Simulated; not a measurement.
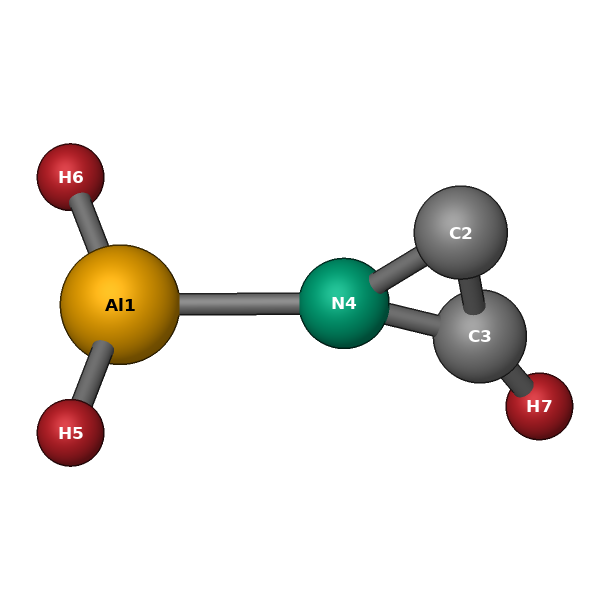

The questions are on Mulliken charges. Charge +1, singlet. Computed geometry: PBE0-D4/def2-TZVP optimisation. No frequency run is at hand to confirm it as a minimum. Method: RKS PBE0-D4/def2-TZVP.

**Which atom carries the highest charge (most positive or least negative)?**

Al1 (0.51 e).

**And the lowest?**

C2 (−0.04 e).

Give the Mulliken charges atom by atom.

| atom | value (e) |
| --- | --- |
| Al1 | 0.51 |
| C2 | −0.04 |
| C3 | 0.20 |
| N4 | 0.00 |
| H5 | 0.03 |
| H6 | 0.03 |
| H7 | 0.27 |

Mulliken values depend strongly on the basis set and can even reverse the polarity of a bond.

Timing: the PBE0-D4/def2-TZVP run behind this (7 atoms in its input) took 19 s of wall time on 2 threads of Arm Neoverse V2. The host was shared, and the program was a development build.
